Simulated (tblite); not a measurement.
# Run report: Si$_{2}$NH$_{5}$OF$_{2}$, geometry relaxation (part 1 of 2)

Si$_{2}$NH$_{5}$OF$_{2}$, computed with GFN2-xTB geometry optimisation, gas phase (tblite 0.8.0).

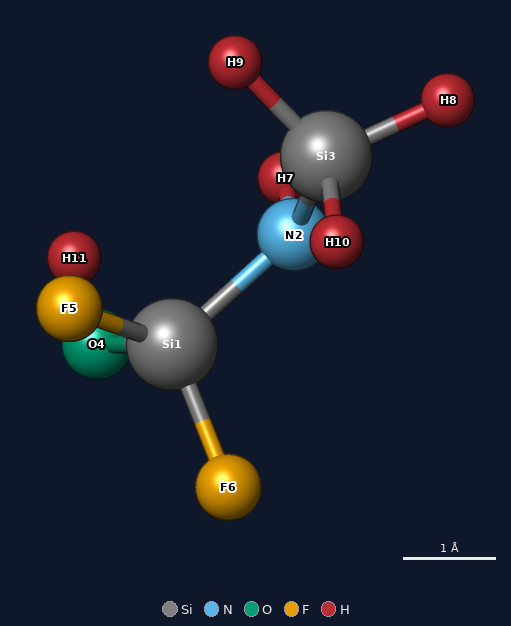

**Figure 1.** The structure as given in the input (ball-and-stick view, seen at a tilt; atoms are numbered from 1 in the order of the input).

**Input**
```
{"job": {"kind": "relax", "xc": "GFN2-xTB", "basis": "xTB"}, "charge": 0, "multiplicity": 1}
Si     1.144246     0.595785     0.149030
N     -0.080363    -0.349858    -0.761764
Si    -1.731765    -0.112148    -0.156122
O      2.583199    -0.387246     0.136366
F      0.749737     0.859956     1.735571
F      1.534050     2.028914    -0.660189
H      0.169756    -1.331643    -0.903561
H     -2.694926    -0.536200    -1.174074
H     -1.976539    -0.843301     1.086610
H     -2.047839     1.330405     0.052613
H      2.302548    -1.256392     0.509945
```

The first line tells a small driver script what to run in tblite; the rest is the geometry in Å.

Command:
```bash
OMP_NUM_THREADS=1 python <driver script> task.json out
```

**What the program printed**
```
step      E/eV     max force
  0    -616.33514    3.098
  1    -616.72409    2.013
  2    -616.94879    3.059
  3    -617.05482    0.713
  4    -617.08584    0.547
  5    -617.12925    0.593
  6    -617.15223    0.506
  7    -617.18369    0.451
  8    -617.20069    0.395
  9    -617.21742    0.452
 10    -617.23074    0.436
 11    -617.24251    0.312
 12    -617.25174    0.296
 13    -617.26024    0.283
 14    -617.26804    0.300
 15    -617.27343    0.199
 16    -617.27803    0.241
 17    -617.28484    0.274
 18    -617.29287    0.341
 19    -617.29814    0.368
 20    -617.30097    0.243
 21    -617.30250    0.089
 22    -617.30372    0.110
 23    -617.30510    0.127
 24    -617.30635    0.095
 25    -617.30693    0.044
 26    -617.30718    0.040
 27    -617.30750    0.058
 28    -617.30809    0.080
 29    -617.30885    0.084
 30    -617.30952    0.054
 31    -617.30997    0.068
 32    -617.31029    0.086
 33    -617.31061    0.055
 34    -617.31091    0.036
 35    -617.31114    0.066
 36    -617.31132    0.061
 37    -617.31157    0.079
 38    -617.31201    0.061
 39    -617.31239    0.043
 40    -617.31267    0.050
 41    -617.31296    0.065
 42    -617.31333    0.091
 43    -617.31379    0.070
 44    -617.31417    0.102
 45    -617.31450    0.039
 46    -617.31475    0.044
 47    -617.31518    0.048
 48    -617.31560    0.039
 49    -617.31593    0.046
 50    -617.31578    0.147
 51    -617.31609    0.029
 52    -617.31614    0.028
 53    -617.31669    0.052
 54    -617.31682    0.026
 55    -617.31693    0.021
 56    -617.31699    0.022
 57    -617.31712    0.032
 58    -617.31731    0.048
 59    -617.31757    0.064
 60    -617.31787    0.044
 61    -617.31789    0.208
 62    -617.31827    0.095
 63    -617.31850    0.032
 64    -617.31865    0.095
 65    -617.31883    0.089
 66    -617.31915    0.133
 67    -617.32003    0.118
 68    -617.32110    0.259
 69    -617.32001    0.613
 70    -617.30951    1.208
 71    -617.32432    0.112
 72    -617.32523    0.050
 73    -617.32552    0.114
 74    -617.32582    0.124
 75    -617.32627    0.065
 76    -617.32709    0.052
 77    -617.32915    0.448
 78    -617.33163    0.159
 79    -617.33332    0.106
 80    -617.32768    0.891
 81    -617.33598    0.075
 82    -617.33695    0.081
 83    -617.33617    0.666
 84    -617.33976    0.119
 85    -617.34108    0.134
 86    -617.33987    0.935
 87    -617.34738    0.092
 88    -617.34982    0.099
 89    -617.34791    0.877
 90    -617.35445    0.085
 91    -617.35590    0.073
 92    -617.35706    0.339
 93    -617.35794    0.106
 94    -617.35832    0.066
 95    -617.35906    0.057
 96    -617.35940    0.060
 97    -617.35986    0.054
 98    -617.36017    0.044
 99    -617.36047    0.050
100    -617.36078    0.065
101    -617.36117    0.066
102    -617.36158    0.051
103    -617.36192    0.047
104    -617.36213    0.050
105    -617.36228    0.049
106    -617.36245    0.037
107    -617.36267    0.036
108    -617.36282    0.042
109    -617.36304    0.039
110    -617.36329    0.038
111    -617.36356    0.046
112    -617.36381    0.058
113    -617.36409    0.060
114    -617.36447    0.053
115    -617.36505    0.051
116    -617.36576    0.065
117    -617.36637    0.077
118    -617.36666    0.215
119    -617.36665    0.086
120    -617.36731    0.072
121    -617.36747    0.072
122    -617.36780    0.061
123    -617.36791    0.055
124    -617.36814    0.041
125    -617.36831    0.041
126    -617.36848    0.042
127    -617.36869    0.046
128    -617.36906    0.063
129    -617.36958    0.082
130    -617.37014    0.095
131    -617.37060    0.080
132    -617.37096    0.060
133    -617.37127    0.048
134    -617.37166    0.045
135    -617.37209    0.080
136    -617.37240    0.053
137    -617.37257    0.079
138    -617.37276    0.041
139    -617.37290    0.046
140    -617.37302    0.042
141    -617.37313    0.045
142    -617.37334    0.027
143    -617.37347    0.024
144    -617.37352    0.025
145    -617.37355    0.027
146    -617.37358    0.020
147    -617.37360    0.011
148    -617.37362    0.008
149    -617.37363    0.011
150    -617.37363    0.009
151    -617.37364    0.004
```

**Trajectory as extended XYZ (Å, eV, eV/Å), 27 frames, from step=0 to step=151**
```
11
Properties=species:S:1:pos:R:3:forces:R:3 step=0 energy=-616.33514
Si    1.1442    0.5958    0.1490    1.6880  -0.7640  -1.2550
N    -0.0804   -0.3499   -0.7618    0.4940   1.0020   1.7270
Si   -1.7318   -0.1121   -0.1561   -0.3680   0.5040  -0.3730
O     2.5832   -0.3872    0.1364   -2.9550   0.6000   0.7100
F     0.7497    0.8600    1.7356    0.3900  -0.0250  -1.7220
F     1.5340    2.0289   -0.6602   -0.7350  -2.2170   1.4930
H     0.1698   -1.3316   -0.9036   -0.0760   0.6670  -0.0660
H    -2.6949   -0.5362   -1.1741    0.2440  -0.2180  -0.0990
H    -1.9765   -0.8433    1.0866    0.1010  -0.0610   0.0630
H    -2.0478    1.3304    0.0526    0.4010  -0.4490  -0.0210
H     2.3025   -1.2564    0.5099    0.8160   0.9610  -0.4590
11
Properties=species:S:1:pos:R:3:forces:R:3 step=6 energy=-617.15223
Si    1.1628    0.5206    0.1063    0.2440   0.1730  -0.0010
N    -0.1232   -0.3123   -0.6282    0.1290   0.0280  -0.0390
Si   -1.7726   -0.0922   -0.1575   -0.4830   0.1260   0.0840
O     2.5056   -0.3562    0.1583    0.0280  -0.3970   0.0160
F     0.7770    0.8931    1.6026   -0.1100   0.2480   0.3340
F     1.4950    1.9141   -0.5684   -0.0020  -0.0320  -0.0240
H     0.1475   -1.2309   -0.9233   -0.1820  -0.2120  -0.3270
H    -2.6564   -0.5771   -1.2084    0.0930  -0.1530  -0.1670
H    -1.9670   -0.8425    1.0763   -0.1320  -0.1140   0.1880
H    -2.0003    1.3260    0.0543    0.0670   0.1280   0.0120
H     2.3837   -1.2443    0.5027    0.3490   0.2050  -0.0740
11
Properties=species:S:1:pos:R:3:forces:R:3 step=12 energy=-617.25174
Si    1.1664    0.4982    0.1460   -0.0010  -0.1200  -0.0860
N    -0.1499   -0.3211   -0.5627   -0.1100  -0.0680   0.0290
Si   -1.8229   -0.0811   -0.1370   -0.0640  -0.0370   0.0830
O     2.5122   -0.3794    0.1355    0.0750   0.0560   0.0200
F     0.7741    0.9785    1.6167    0.0390  -0.0310   0.0530
F     1.4996    1.8794   -0.5623    0.0430  -0.0830  -0.0320
H     0.0484   -1.1876   -1.0365    0.0730   0.1310  -0.0580
H    -2.5992   -0.6395   -1.2642    0.1450   0.1100   0.2110
H    -2.0348   -0.8580    1.1083   -0.1410   0.1720  -0.1950
H    -1.9750    1.3643    0.0586   -0.0850  -0.2110  -0.0310
H     2.5332   -1.2554    0.5120    0.0270   0.0810   0.0070
11
Properties=species:S:1:pos:R:3:forces:R:3 step=18 energy=-617.29287
Si    1.1733    0.4633    0.1600   -0.0540  -0.0610  -0.0200
N    -0.1673   -0.3598   -0.5055    0.0220   0.0610   0.1720
Si   -1.8470   -0.0827   -0.1076    0.3230  -0.1090  -0.0230
O     2.5498   -0.3651    0.1295   -0.0610   0.1980  -0.0620
F     0.7990    0.9813    1.6264    0.0420  -0.1250  -0.1010
F     1.5240    1.8187   -0.5897   -0.0040   0.0280  -0.0480
H     0.0308   -1.1132   -1.1436   -0.0010   0.0980   0.0300
H    -2.5465   -0.6437   -1.2473   -0.1820  -0.0810  -0.2040
H    -2.1684   -0.8230    1.1103   -0.0420  -0.0230   0.1160
H    -2.0242    1.3446    0.0554   -0.0710   0.1810   0.0250
H     2.6288   -1.2222    0.5265    0.0290  -0.1660   0.1160
11
Properties=species:S:1:pos:R:3:forces:R:3 step=24 energy=-617.30635
Si    1.1839    0.4547    0.1569    0.0270   0.0220   0.0180
N    -0.1671   -0.3786   -0.4605    0.0360  -0.0690  -0.0550
Si   -1.8476   -0.0908   -0.1054   -0.0760   0.0320  -0.0240
O     2.5647   -0.3621    0.1275    0.0250  -0.0410  -0.0170
F     0.8143    0.9579    1.6241    0.0230  -0.0180   0.0350
F     1.5282    1.8033   -0.6119   -0.0190  -0.0110  -0.0110
H     0.0236   -1.0617   -1.1750   -0.0010   0.0440   0.0240
H    -2.5510   -0.6515   -1.2622   -0.0040   0.0160   0.0160
H    -2.2139   -0.8061    1.1207    0.0290  -0.0110   0.0160
H    -2.0518    1.3451    0.0549   -0.0190  -0.0090  -0.0240
H     2.6688   -1.2119    0.5451   -0.0210   0.0450   0.0210
11
Properties=species:S:1:pos:R:3:forces:R:3 step=30 energy=-617.30952
Si    1.1892    0.4514    0.1611   -0.0320  -0.0270  -0.0300
N    -0.1653   -0.3852   -0.4491   -0.0230  -0.0010  -0.0360
Si   -1.8519   -0.0885   -0.1114    0.0380  -0.0170   0.0230
O     2.5691   -0.3687    0.1093   -0.0420  -0.0270   0.0190
F     0.8392    0.9346    1.6408    0.0260  -0.0010  -0.0150
F     1.5149    1.7964   -0.6218   -0.0070   0.0160   0.0260
H     0.0266   -1.0443   -1.1850   -0.0050   0.0240   0.0120
H    -2.5644   -0.6448   -1.2632    0.0140  -0.0110   0.0010
H    -2.1954   -0.8031    1.1223   -0.0010   0.0050  -0.0010
H    -2.0729    1.3451    0.0368   -0.0040   0.0230  -0.0090
H     2.6630   -1.1946    0.5746    0.0380   0.0160   0.0100
11
Properties=species:S:1:pos:R:3:forces:R:3 step=36 energy=-617.31132
Si    1.1858    0.4389    0.1618    0.0100  -0.0020  -0.0050
N    -0.1730   -0.3937   -0.4427   -0.0100   0.0580   0.0130
Si   -1.8576   -0.0863   -0.1080    0.0200  -0.0080   0.0070
O     2.5631   -0.3829    0.0970    0.0010  -0.0100  -0.0150
F     0.8661    0.9252    1.6469   -0.0180  -0.0170  -0.0060
F     1.5040    1.7872   -0.6198   -0.0020   0.0100   0.0130
H     0.0156   -1.0145   -1.2101   -0.0010  -0.0340  -0.0280
H    -2.5575   -0.6501   -1.2634   -0.0130  -0.0170   0.0020
H    -2.2001   -0.7974    1.1280    0.0010   0.0260  -0.0060
H    -2.0890    1.3497    0.0207    0.0050  -0.0100   0.0050
H     2.6947   -1.1779    0.6041    0.0060   0.0030   0.0180
11
Properties=species:S:1:pos:R:3:forces:R:3 step=42 energy=-617.31333
Si    1.1870    0.4359    0.1529    0.0090   0.0110   0.0130
N    -0.1757   -0.3713   -0.4729    0.0200  -0.0550  -0.0420
Si   -1.8548   -0.0846   -0.1105   -0.0460   0.0270  -0.0230
O     2.5520   -0.4062    0.0791    0.0310  -0.0380   0.0180
F     0.8734    0.9000    1.6469   -0.0160  -0.0220   0.0110
F     1.4942    1.8034   -0.5989    0.0370  -0.0170   0.0050
H     0.0133   -1.0219   -1.2175   -0.0160   0.0290   0.0300
H    -2.5658   -0.6637   -1.2521   -0.0080  -0.0160   0.0110
H    -2.1843   -0.7817    1.1359    0.0040   0.0040   0.0110
H    -2.0926    1.3508    0.0113    0.0060  -0.0050   0.0030
H     2.7054   -1.1625    0.6402   -0.0210   0.0810  -0.0370
11
Properties=species:S:1:pos:R:3:forces:R:3 step=48 energy=-617.31560
Si    1.1889    0.4201    0.1462   -0.0240  -0.0130  -0.0070
N    -0.1834   -0.3652   -0.4899   -0.0180   0.0250   0.0230
Si   -1.8631   -0.0785   -0.1166    0.0280  -0.0210   0.0060
O     2.5463   -0.4336    0.0493   -0.0110  -0.0050   0.0190
F     0.8931    0.8428    1.6569   -0.0230  -0.0050  -0.0060
F     1.5017    1.8016   -0.5787    0.0120  -0.0060   0.0110
H    -0.0016   -0.9968   -1.2506    0.0030  -0.0080  -0.0090
H    -2.5792   -0.6922   -1.2368   -0.0040   0.0020   0.0090
H    -2.1767   -0.7487    1.1491    0.0110   0.0010   0.0000
H    -2.1131    1.3555   -0.0105    0.0070   0.0180  -0.0190
H     2.7392   -1.1068    0.6961    0.0180   0.0130  -0.0260
11
Properties=species:S:1:pos:R:3:forces:R:3 step=54 energy=-617.31682
Si    1.1832    0.4110    0.1428    0.0110  -0.0030   0.0180
N    -0.1910   -0.3531   -0.5103    0.0100  -0.0130  -0.0050
Si   -1.8657   -0.0748   -0.1170    0.0070   0.0110   0.0150
O     2.5345   -0.4504    0.0345    0.0060  -0.0130   0.0210
F     0.8764    0.8075    1.6589    0.0020   0.0020  -0.0030
F     1.5163    1.8026   -0.5537   -0.0180   0.0070   0.0040
H    -0.0095   -0.9923   -1.2649   -0.0040   0.0000  -0.0100
H    -2.5906   -0.7111   -1.2173   -0.0160  -0.0030  -0.0080
H    -2.1610   -0.7294    1.1615    0.0070   0.0150  -0.0030
H    -2.1116    1.3628   -0.0351   -0.0060  -0.0090  -0.0090
H     2.7711   -1.0744    0.7148    0.0010   0.0060  -0.0200
11
Properties=species:S:1:pos:R:3:forces:R:3 step=60 energy=-617.31787
Si    1.1828    0.3882    0.1460   -0.0200   0.0090  -0.0030
N    -0.1952   -0.3567   -0.5229   -0.0060  -0.0010   0.0110
Si   -1.8665   -0.0688   -0.1199   -0.0170  -0.0050  -0.0280
O     2.5276   -0.4813    0.0233    0.0060  -0.0170   0.0210
F     0.8845    0.7629    1.6694   -0.0030  -0.0130   0.0010
F     1.5019    1.7985   -0.5226    0.0020  -0.0080   0.0050
H    -0.0245   -0.9633   -1.3060    0.0200  -0.0030  -0.0030
H    -2.6106   -0.7294   -1.1956    0.0220  -0.0040   0.0170
H    -2.1388   -0.6894    1.1786    0.0020   0.0120   0.0100
H    -2.1320    1.3673   -0.0810    0.0090   0.0070   0.0050
H     2.8229   -1.0298    0.7452   -0.0150   0.0220  -0.0340
11
Properties=species:S:1:pos:R:3:forces:R:3 step=66 energy=-617.31915
Si    1.1725    0.3589    0.1480   -0.0030  -0.0020  -0.0110
N    -0.2042   -0.3564   -0.5549    0.0020   0.0080   0.0020
Si   -1.8683   -0.0571   -0.1283   -0.0050  -0.0190  -0.0320
O     2.5077   -0.5225    0.0088    0.0370  -0.0810   0.0710
F     0.8698    0.6777    1.6833   -0.0010   0.0030   0.0090
F     1.5012    1.7958   -0.4616   -0.0250  -0.0090   0.0100
H    -0.0377   -0.9377   -1.3583    0.0130   0.0190   0.0230
H    -2.6413   -0.7697   -1.1488    0.0430  -0.0030   0.0080
H    -2.0932   -0.6163    1.2050   -0.0160   0.0110   0.0210
H    -2.1458    1.3780   -0.1500    0.0100   0.0100   0.0030
H     2.8916   -0.9523    0.7711   -0.0550   0.0640  -0.1030
```

The GFN2-xTB geometry optimisation behind this (11 atoms in its input) took 4.4 s on one thread of Arm Neoverse N1. The host was shared with other jobs.
